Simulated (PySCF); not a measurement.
Single-point calculation, with input and output: HfF4

- system: HfF4, SMILES F[Hf](F)(F)F
- method: RI-MP2/def2-QZVPP, RHF, core potentials def2-svp (PySCF 2.14.0)

The geometry was optimised with PBE0-D4/def2-TZVP.

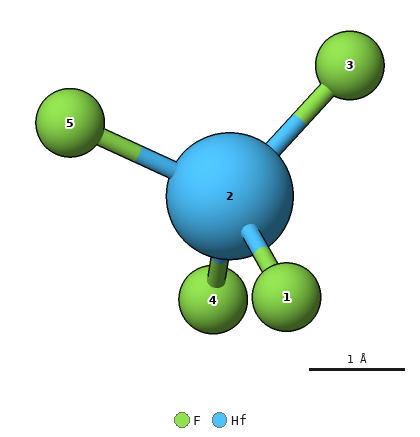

**Figure 1.** The structure as given in the input (ball-and-stick view, seen at a tilt; atoms are numbered from 1 in the order of the input). Sticks mark near contacts.

## Input file (calc.py)
```python
from pyscf import gto, scf, mp

mol = gto.Mole()
mol.atom = '''
F     -1.832449    -0.230853     3.027678
Hf     0.020245     0.053523    -0.027167
F      3.076816    -1.796684     0.265072
F     -1.932540    -1.266404    -2.726654
F      0.766076     3.500372    -0.670431
'''
mol.basis = 'def2-qzvpp'
mol.verbose = 3
mol.unit = 'bohr'
mol.ecp = {'Hf': 'def2-svp'}
mol.spin = 0
mol.max_memory = 1860
mol.build()

hf = scf.RHF(mol)
hf = hf.density_fit(auxbasis='def2-universal-jkfit')
hf.conv_tol = 1e-10
hf.kernel()
if not hf.converged:
    hf = hf.newton().run(hf.mo_coeff, hf.mo_occ)

pt = mp.MP2(hf, frozen=4).density_fit().run()
energy = pt.e_tot
print('Final energy', energy)
```

Machine: 1 thread of Intel Xeon @ 2.70GHz, 189 GiB of memory available, shared host.

Launched with:
```bash
OMP_NUM_THREADS=1 python calc.py
```

## What the program printed
```
converged SCF energy = -445.797182905379
E(DFRMP2) = -447.268161997455  E_corr = -1.47097909207559
E(SCS-DFRMP2) = -447.215696158558  E_corr = -1.41851325317864
Final energy -447.26816199745474
```

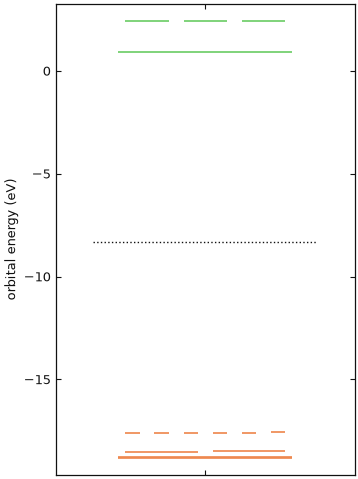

**Figure 2.** Orbital energies near the frontier (SCF reference); the dotted line parts filled from empty levels, and levels within 0.02 eV of each other stand side by side. Highest filled −17.58 eV, lowest empty 0.91 eV, 18.49 eV apart.

## Key numbers

```json
{"quantity": "outcome", "value": "converged"}
{"quantity": "total energy", "value": "−447.268162 hartree"}
{"quantity": "SCF energy", "value": "−445.797183 hartree"}
{"quantity": "correlation energy", "value": "−1.470979 hartree"}
{"quantity": "basis functions", "value": "309"}
{"quantity": "HOMO of the SCF reference", "value": "−17.58 eV"}
{"quantity": "LUMO of the SCF reference", "value": "0.91 eV"}
{"quantity": "wall time", "value": "9.6 s"}
{"quantity": "peak memory", "value": "0.74 GiB"}
```
